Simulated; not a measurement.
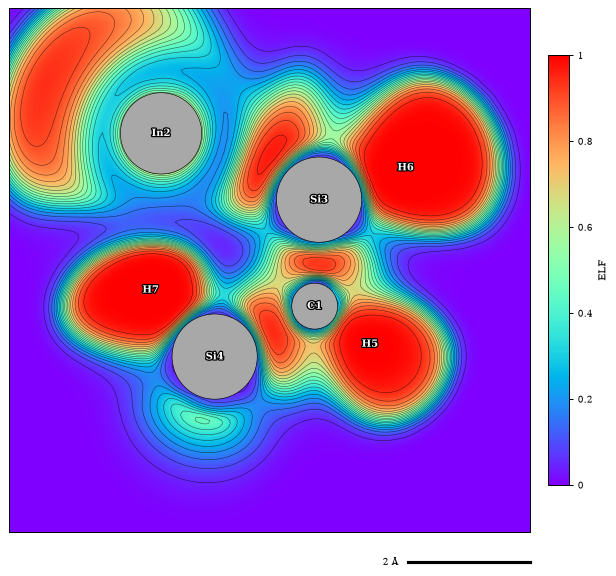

CH5InSi2. ELF on the plane of atoms C1, Si4 and H7. Grey discs cover the atomic cores.

Geometry: B3LYP-D3(BJ)/def2-SVP; core potentials replace the inner electrons of In.

Theory: isolated molecule in a Gaussian basis; Kohn-Sham density functional theory, functional PBE0.

Input

```
crystal:
  periodic: [false, false, false]
  atoms:
    - {symbol: C, position_ang: [-2.152616, 1.853534, -0.255198]}
    - {symbol: In, position_ang: [0.284651, -0.294245, -2.217752]}
    - {symbol: Si, position_ang: [-0.452636, 1.454462, -0.141197]}
    - {symbol: Si, position_ang: [-3.153740, 1.126958, -1.616401]}
    - {symbol: H, position_ang: [-2.646318, 2.524419, 0.460828]}
    - {symbol: H, position_ang: [0.226927, 2.129544, 1.027275]}
    - {symbol: H, position_ang: [-2.224241, 0.251989, -2.439847]}
    - {symbol: H, position_ang: [-3.739556, 2.110342, -2.581773]}
    - {symbol: H, position_ang: [-4.272692, 0.229933, -1.185789]}
basis:
  gaussian:
    orbitals: def2-TZVPD
hamiltonian:
  xc: pbe0
output: {forces: true, orbitals: {seedname: orbitals}}
```

Run with:

```sh
dft run input.yaml --threads 2 --pin off --max-ram 4350MiB --events-out events.jsonl --progress --plain --runs-dir runs
```

Q: What does the map show?

A:
- The section cuts through C, In, Si and H sites.
- C–Si (1.75 Å): the ELF peaks at about 0.95 between the atoms, as expected for localised, covalent bonding.
- In–Si (2.81 Å): the ELF peaks at about 0.95 between the atoms (a shared electron pair).
- C–H (1.10 Å): the ELF climbs to about 1 towards the hydrogen, as it does in any bond to H: a covalent bond by its length.
- C–Si (1.84 Å): the ELF peaks at about 0.95 between the atoms, as expected for a covalent bond.
- Si–H (1.51 Å): the ELF climbs to about 1 towards the hydrogen.

Run time: the run behind this (9 atoms in its input) took 7.8 s on 2 threads of Intel Xeon Platinum 8375C (Ice Lake). The host was shared with other jobs. The program was a development build.
